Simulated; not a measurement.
Single-point calculation of Ag

System: Ag (Fm-3m, 1 atom in the cell).
Method: DFT, LDA, PAW with the program's default frozen-core files, scalar-relativistic, no spin polarisation.

It belongs to a series of runs on one base structure; here: volume scaled by 0.985, to set the pressure. Figures and captions count atoms from 1; the log counts them from 0 in places.

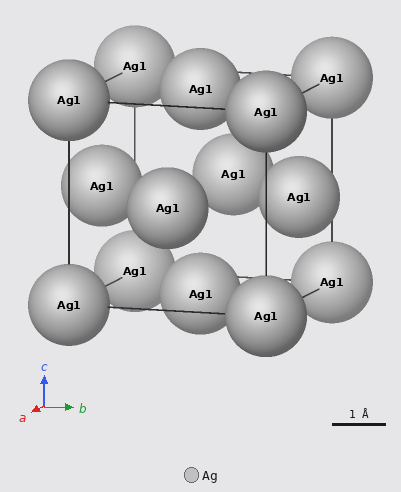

*The structure as given in the input (spheres-only view of the cell 4 times as large as that of the calculation, set on its symmetry axes, seen slightly off an axis; atoms are numbered from 1 in the order of the input). An atom can appear more than once, as a periodic image.*

## The input
```yaml
crystal:
  lattice:
    - [0.0, 1.9901576069, 1.9901576069]
    - [1.9901576069, 0.0, 1.9901576069]
    - [1.9901576069, 1.9901576069, 0.0]
  atoms:
    - { symbol: Ag, position: [0.0, 0.0, 0.0] }
kpoints:
  mp_grid: { grid: [17, 17, 17] }
scf:
  occupations: { method: fermi_dirac, width: 0.1 }
hamiltonian:
  xc: lda
  pseudopotentials: { kind: paw }
output:
  forces: true
  stress: true
  eigenvalues: true
```

Launch command:
```bash
dft run input.yaml --threads 1 --pin off --max-ram 3584MiB --backend cpu --events-out ev --progress --plain --runs-dir out
```

## Log
```
Engine: dft, x86_64-unknown-linux-gnu
Pseudopotentials: kind: paw
Pseudopotential: Ag, paw, valence charge 19, recommended cutoff 420 eV (normal), Ag.paw
Functional definition: SPW92
  exchange = slater_x
  correlation = pw_c
Crystal: 1 atoms, lattice volume = 15.765 Å³
Basis set: ecut = 420 eV, 331 PW (Γ)
Bands: 14, of which v1, the nominal top of the filled ones, is band 10 counted from 1 (9 counted from 0)
Symmetry: 48 space group operations
Space group: Fm-3m (ITA 225), of the structure as read, at distance tolerance 2.5e-5 Å
k-points: 165 of 4913
Non-local potential: Ag, projectors of the file, l = 0: 3, l = 1: 2, l = 2: 2, l = 3: 1
PAW form: soft (Blöchl's): semilocal exchange-correlation on the pseudo side does not see the compensation charge
PAW frozen core: Ag, regenerated for the run's functional, and the local potential with it (the file was generated under x = pbe(κ = 0.804, μ = 0.2195149727645171), c = pbe(β = 0.06672455060314922))
PAW one-centre angular grid: Ag, 590 points (default); XC on 64 Gauss nodes
Initial density: superposition of atomic densities (neutral atoms: chi_scale 0, normalization atom), corrected by the library's trained network
Initial wavefunctions: pseudopotential atomic-orbital guess
Functional: x = slater, c = lda
SCF iter   1: F=—  HF=-7458.162436 eV  |F-HF|=—  |Δ(HF+E_count)|=         —  Δρ=1.43e-2  dr2=2.67e-2  ethr=1.77e-3  ⟨swp⟩=4.5  Hψ=11458  notcnv=0
preconditioner: auto → none  [metal: Δε(μ)=0.069 eV  Ē_g=16.875 eV  σ=0.100 eV  W_gap=0.17  n_scr=8 (ndim 8)  ℏωp=31.0 eV  f_vac=0.000  D(μ)=0.31/eV (n_scr^D=0)  sad-step TF]
SCF iter   2: F=—  HF=-7458.154489 eV  |F-HF|=—  |Δ(HF+E_count)|=   7.95e-3  Δρ=4.72e-3  dr2=2.29e-3  ethr=1.41e-4  ⟨swp⟩=1.7  Hψ=3922  notcnv=0
SCF iter   3: F=—  HF=-7458.153736 eV  |F-HF|=—  |Δ(HF+E_count)|=   7.53e-4  Δρ=1.37e-3  dr2=7.02e-5  ethr=1.21e-5  ⟨swp⟩=2.4  Hψ=3131  notcnv=0
SCF iter   4: F=—  HF=-7458.153729 eV  |F-HF|=—  |Δ(HF+E_count)|=   6.93e-6  Δρ=1.69e-4  dr2=9.95e-7  ethr=3.70e-7  ⟨swp⟩=2.0  Hψ=3819  notcnv=0
iter 5 did not close the SCF: its close was put off for the readings that it lacked (scf_convergence_deferred on its scf_iter line)
SCF iter   5: F=-7458.153729 eV  HF=-7458.153729 eV  |F-HF|=1.37e-8  |Δ(HF+E_count)|=   4.85e-7  Δρ=1.39e-5  dr2=2.11e-8  ethr=5.24e-9  ⟨swp⟩=2.2  Hψ=3168  notcnv=0
SCF iter   6: F=-7458.153729 eV  HF=-7458.153729 eV  |F-HF|=1.96e-10  |Δ(HF+E_count)|=   3.21e-9  Δρ=1.35e-6  dr2=2.32e-10  ethr=1.11e-10  ⟨swp⟩=2.2  Hψ=7327  notcnv=0
SCF 1 converged in 6 iterations: F = -7458.153729 eV  dr2 = 2.32e-10
  greatest PAW one-centre occupation: 1.002 electrons in one spin orbital (limit 2), on the Ag atom at site 0 (counted from 0), in its partial waves of l = 0
```

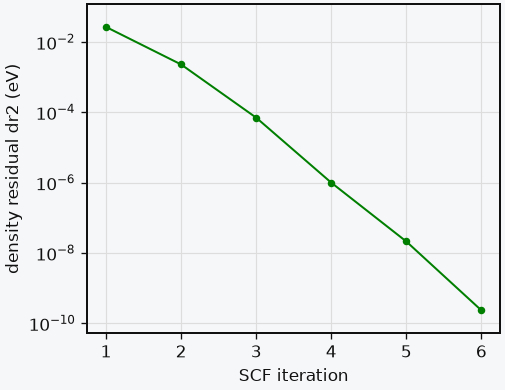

*Convergence of the self-consistent field: density residual dr2 against the SCF iteration.*

The residual falls at every step.

```
SCF converged after 6 iterations
Free energy (F): -7458.153729 eV
Harris-Foulkes:  -7458.153729 eV  (|F-HF|=1.96e-10)
Internal energy: -7458.143643 eV  (E = F + TS)
E sigma→0 (E₀):  -7458.148686 eV
Entropy (-TS):   -0.010087 eV (-10.087 meV/atom)
Fermi energy:    18.900731 eV
--- Per-component energies (eV) ---
  E_band       = -209.514008
  E_kinetic    = 528.613931
  E_local      = -2074.513628  (includes V_loc(G=0)·N_el)
  E_nonlocal   = 86.113353
  E_hartree    = 949.307435
  E_xc         = -184.495975
  E_vxc        = -235.672181  (∫ρ·V_xc dr)
  E_paw        = -3769.990193  (= ΣΔE_a)
  E_vpaw       = -412.671538  (= ΣTr[D̂ρ^β])
  E_aug_tail   = 0.000243  (compensation charges beyond the density's cutoff)
  E_ewald      = -2993.903616
  E_core_change = 0.724807  (= ΣΔE_core)
  E_smearing   = -0.010087  (= −TS)
  E_closure    = -0.000000  (closes the sum)
  Σ components = -7458.153729   (vs F -7458.153729, Δ=0.00e0)
--- Forces (eV/Å), atoms counted from 1 ---
  atom   1  Ag    -0.00000000     0.00000000    -0.00000000
  max |Σ_I F_I| component: 4.93e-32 eV/Å
--- Stress (GPa, compression-positive) ---
        2.183696      -0.000000      -0.000000
       -0.000000       2.183696       0.000000
       -0.000000       0.000000       2.183696
  P = ⅓ Tr σ = 2.1837 GPa (21.837 kbar)
--- Band table (eV; the first three rows and the last of 165) ---
  k-point 0: bands = ["-73.1574", "-36.5833", "-36.5833", "-36.5833", "10.3471", "13.7496", "13.7496", "13.7496", "14.9627", "14.9627", "34.8279", "38.7817", "38.7817", "38.7817"]
  k-point 1: bands = ["-73.1566", "-36.5910", "-36.5844", "-36.5844", "10.4632", "13.7193", "13.7843", "13.7843", "14.9486", "14.9486", "34.8878", "37.9128", "38.8638", "38.8638"]
  k-point 2: bands = ["-73.1541", "-36.6130", "-36.5877", "-36.5877", "10.7968", "13.6496", "13.8729", "13.8729", "14.9223", "14.9223", "34.7773", "36.3667", "39.0751", "39.0751"]
  k-point 164: bands = ["-73.1239", "-36.7406", "-36.7269", "-36.6688", "12.7127", "13.2586", "13.5577", "14.9656", "16.0985", "24.1357", "25.4841", "26.5205", "27.7789", "41.5870"]
```

## Results in brief

| quantity | value |
| --- | --- |
| outcome | converged |
| space group (tolerance 0.01 Å) | Fm-3m (225) |
| electrons treated | 19 |
| free energy | −7458.1537 eV |
| Fermi energy | 18.901 eV |
| pressure | 2.18 GPa |
| largest force (length of the vector) | under 0.001 eV/Å |
| hardware | 1 thread of Intel Xeon @ 2.50GHz (Skylake/Cascade Lake), 32 GiB of memory available, shared host |
| wall time | 3.1 s |
| peak memory | 0.36 GiB |
